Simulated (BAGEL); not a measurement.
**HF/6-31G(d) (density fitting with qzvpp-jkfit, spherical functions) run of B2SiH5F (SMILES B[SiH2]BF)**

What is the vertical ionisation energy of B2SiH5F at HF/6-31G* (density fitting with qzvpp-jkfit, spherical functions)? 

The calculation is run with BAGEL 1.2.2.

16 further runs of the same task are left out: 16 set aside as unsound or not needed.

## Step 1: The structure to begin with

The species is B2SiH5F (9 atoms), meant as a singlet with charge 0. As SMILES, `B[SiH2]BF`. The shape is that of a GFN2-xTB optimisation. This is one conformer, not always the lowest.

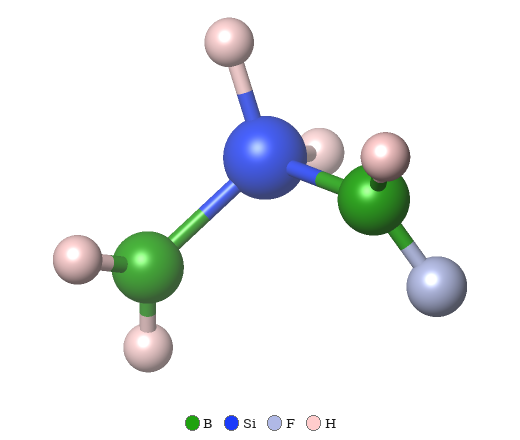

Viewed from a chosen angle; boron green, silicon blue, fluorine light blue, hydrogen pink.

## Step 2: The energy at HF/6-31G(d) (density fitting with qzvpp-jkfit, spherical functions)

File input.json:

```json
{ "bagel": [

{
  "title": "molecule",
  "basis": "6-31gs.json",
  "df_basis": "qzvpp-jkfit",
  "angstrom": "true",
  "geometry": [
    { "atom": "B", "xyz": [   -0.964080,    1.319810,    0.009850 ] },
    { "atom": "Si", "xyz": [    0.695180,    0.310200,   -0.193090 ] },
    { "atom": "B", "xyz": [    0.220770,   -1.565380,    0.246580 ] },
    { "atom": "F", "xyz": [   -0.490240,   -2.270120,   -0.610130 ] },
    { "atom": "H", "xyz": [   -1.332200,    1.683980,    1.060410 ] },
    { "atom": "H", "xyz": [   -1.680900,    1.508430,   -0.894960 ] },
    { "atom": "H", "xyz": [    1.294080,    0.379250,   -1.542630 ] },
    { "atom": "H", "xyz": [    1.807010,    0.763830,    0.667760 ] },
    { "atom": "H", "xyz": [    0.450370,   -2.130000,    1.256210 ] }
  ]
},
{ "title": "hf" },
{ "title": "print", "file": "orbitals.molden", "orbitals": "true" }

]}
```

The basis set 6-31G* is read from a file made from the Basis Set Exchange's data (not shown).

Command:

```sh
$ BAGEL_NUM_THREADS=1 BAGEL input.json > input.out
```

Standard output:

```text
* using 1 threads per process

  ===============================================================
  ===============================================================

  *** Geometry ***

  { "atom" : "B", "xyz" : [     -1.821847,      2.494079,      0.018614 ] },
  { "atom" : "Si", "xyz" : [      1.313700,      0.586193,     -0.364887 ] },
  { "atom" : "B", "xyz" : [      0.417195,     -2.958139,      0.465969 ] },
  { "atom" : "F", "xyz" : [     -0.926419,     -4.289905,     -1.152979 ] },
  { "atom" : "H", "xyz" : [     -2.517493,      3.182261,      2.003884 ] },
  { "atom" : "H", "xyz" : [     -3.176441,      2.850520,     -1.691229 ] },
  { "atom" : "H", "xyz" : [      2.445457,      0.716679,     -2.915148 ] },
  { "atom" : "H", "xyz" : [      3.414754,      1.443430,      1.261884 ] },
  { "atom" : "H", "xyz" : [      0.851076,     -4.025117,      2.373893 ] },

  Number of auxiliary basis functions:      445

  Since a DF basis is specified, we compute 2- and 3-index integrals:
    o Being stored without compression. Storage requirement is 0.017 GB

  Number of basis functions:       70
  Number of electrons      :       38

    * METHOD: MOLECULE                             0.18

  *** RHF ***

  === Nuclear Repulsion ===
   129.0067475145

      * DIIS with orbital gradients will be used.

  === RHF iteration (6-31gs.json) ===
      0       -440.48205194          0.01813362           0.05
      1       -440.58008257          0.01100651           0.05
      2       -440.61805387          0.00187099           0.05
      3       -440.62032140          0.00032138           0.05
      4       -440.62041094          0.00009425           0.05
      5       -440.62042044          0.00002236           0.05
      6       -440.62042094          0.00000695           0.05
      7       -440.62042099          0.00000279           0.05
      8       -440.62042100          0.00000105           0.05
      9       -440.62042101          0.00000033           0.05
     10       -440.62042101          0.00000012           0.05
     11       -440.62042101          0.00000003           0.05
     12       -440.62042101          0.00000001           0.05
    * SCF iteration converged.

    * Permanent dipole moment:
           (    0.004241,    -0.241909,    -0.222193) a.u.

    * METHOD: HF                                   0.76

    * METHOD: PRINT                                0.01

  ===============================================================
```

Wall time 1.1 s (1 thread of Arm Neoverse V2, shared host); peak memory 0.093 GiB.

## Step 3: The doublet cation at the same level

File input.json:

```json
{ "bagel": [

{
  "title": "molecule",
  "basis": "6-31gs.json",
  "df_basis": "qzvpp-jkfit",
  "angstrom": "true",
  "geometry": [
    { "atom": "B", "xyz": [      -0.964080,       1.319810,       0.009850 ] },
    { "atom": "Si", "xyz": [       0.695180,       0.310200,      -0.193090 ] },
    { "atom": "B", "xyz": [       0.220770,      -1.565380,       0.246580 ] },
    { "atom": "F", "xyz": [      -0.490240,      -2.270120,      -0.610130 ] },
    { "atom": "H", "xyz": [      -1.332200,       1.683980,       1.060410 ] },
    { "atom": "H", "xyz": [      -1.680900,       1.508430,      -0.894960 ] },
    { "atom": "H", "xyz": [       1.294080,       0.379250,      -1.542630 ] },
    { "atom": "H", "xyz": [       1.807010,       0.763830,       0.667760 ] },
    { "atom": "H", "xyz": [       0.450370,      -2.130000,       1.256210 ] }
  ]
},

{
  "title": "uhf",
  "charge": 1,
  "nopen": 1
},

{
  "title": "print",
  "file": "orbitals.molden",
  "orbitals": "true"
}

]}
```

The basis set 6-31G* is read from a file made from the Basis Set Exchange's data (not shown).

Command:

```sh
$ BAGEL_NUM_THREADS=1 BAGEL input.json > input.out
```

Standard output:

```text
* using 1 threads per process

  ===============================================================
  ===============================================================

  *** Geometry ***

  { "atom" : "B", "xyz" : [     -1.821847,      2.494079,      0.018614 ] },
  { "atom" : "Si", "xyz" : [      1.313700,      0.586193,     -0.364887 ] },
  { "atom" : "B", "xyz" : [      0.417195,     -2.958139,      0.465969 ] },
  { "atom" : "F", "xyz" : [     -0.926419,     -4.289905,     -1.152979 ] },
  { "atom" : "H", "xyz" : [     -2.517493,      3.182261,      2.003884 ] },
  { "atom" : "H", "xyz" : [     -3.176441,      2.850520,     -1.691229 ] },
  { "atom" : "H", "xyz" : [      2.445457,      0.716679,     -2.915148 ] },
  { "atom" : "H", "xyz" : [      3.414754,      1.443430,      1.261884 ] },
  { "atom" : "H", "xyz" : [      0.851076,     -4.025117,      2.373893 ] },

  Number of auxiliary basis functions:      445

  Since a DF basis is specified, we compute 2- and 3-index integrals:
    o Being stored without compression. Storage requirement is 0.017 GB

  Number of basis functions:       70
  Number of electrons      :       38

    * METHOD: MOLECULE                             0.18

  *** Open-shell HF ***

  === Nuclear Repulsion ===
   129.0067475145

      * DIIS with orbital gradients will be used.

  === UHF iteration (6-31gs.json) ===
      0       -440.07936119          0.03943735           0.10
      1       -440.19885144          0.02721837           0.10
      2       -440.23505285          0.01795937           0.09
      3       -440.26094582          0.00158723           0.10
      4       -440.26230949          0.00062659           0.09
      5       -440.26262608          0.00033559           0.10
      6       -440.26275055          0.00014509           0.09
      7       -440.26277238          0.00009699           0.10
      8       -440.26278747          0.00006478           0.09
      9       -440.26279487          0.00005317           0.10
     10       -440.26280245          0.00003773           0.09
     11       -440.26280719          0.00002105           0.10
     12       -440.26280819          0.00001049           0.09
     13       -440.26280839          0.00000488           0.10
     14       -440.26280842          0.00000276           0.09
     15       -440.26280843          0.00000148           0.10
     16       -440.26280843          0.00000094           0.09
     17       -440.26280843          0.00000066           0.10
     18       -440.26280844          0.00000052           0.09
     19       -440.26280844          0.00000034           0.10
     20       -440.26280844          0.00000018           0.10
     21       -440.26280844          0.00000011           0.10
     22       -440.26280844          0.00000005           0.10
     23       -440.26280844          0.00000003           0.10
     24       -440.26280844          0.00000002           0.10
     25       -440.26280844          0.00000001           0.09
     26       -440.26280844          0.00000001           0.10
    * SCF iteration converged.

    * S^2 (UHF) is 0.7995

    * Permanent dipole moment:
           (   -0.235954,    -0.673027,    -0.597900) a.u.

    * METHOD: UHF                                  2.72

    * METHOD: PRINT                                0.01

  ===============================================================
```

It took 3.3 s on 1 thread of Arm Neoverse V2, shared host; peak memory 0.092 GiB.

## Step 4: What came out

At HF/6-31G* (density fitting with qzvpp-jkfit, spherical functions):

| quantity | value |
| --- | --- |
| singlet B2SiH5F: total energy | -440.62042 Eh |
| singlet B2SiH5F: dipole moment | 0.83 D |
| singlet B2SiH5F: HOMO energy | -10.88 eV |
| singlet B2SiH5F: LUMO energy | 1.18 eV |
| singlet B2SiH5F: HOMO–LUMO gap | 12.06 eV |
| doublet cation: total energy | -440.26281 Eh |
| doublet cation: ⟨S²⟩ | 0.799 |
| vertical ionisation energy (to the doublet cation) | 9.731 eV |

**Reading.** The vertical ionisation energy comes to 9.73 eV (939 kJ/mol). −ε(HOMO) before ionisation, 10.88 eV, is 1.15 eV above this ionisation energy.
